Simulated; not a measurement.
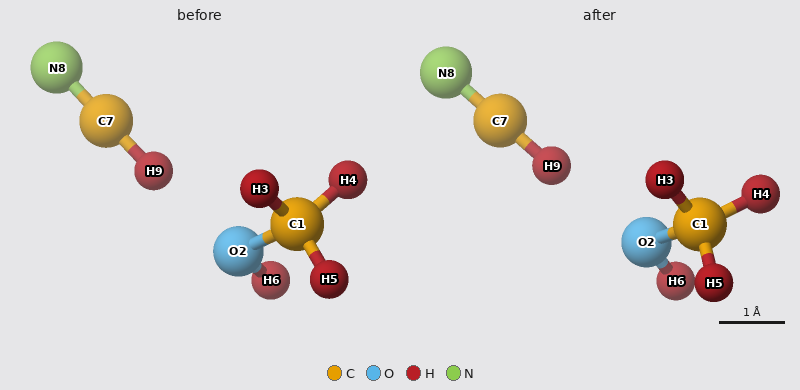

The structure of C2H5NO before (left) and after (right) a relaxation, at one scale.

A ball-and-stick model, seen from a free direction.

All numbers below come from RKS PBE0-D4/def2-TZVP. Settings: force threshold 0.005 eV/Å; at most 200 steps.

Q: Summarise the run.

A: Over 14 accepted moves (15 points after the start) the energy falls by 1.52 kcal/mol. Largest force component: 2.4 eV/Å at the start, 0.002 eV/Å at the end. The line search rejected the trial step at point 8 of the run, counted from 0. The forces were under the threshold at step 13 (counted from 0), but the run went on from there. H4 moves most after the best rigid fit: 0.31 Å. By element the largest moves are H 0.31 Å, O 0.21 Å, N 0.19 Å, C 0.09 Å. Some distances before and after: C7–H9 1.106 → 1.081 Å, C7–N8 1.168 → 1.147 Å, C1–H3 1.108 → 1.090 Å, O2–H6 0.974 → 0.959 Å. Cost: 23 s on 4 threads of Arm Neoverse V1 (shared host).
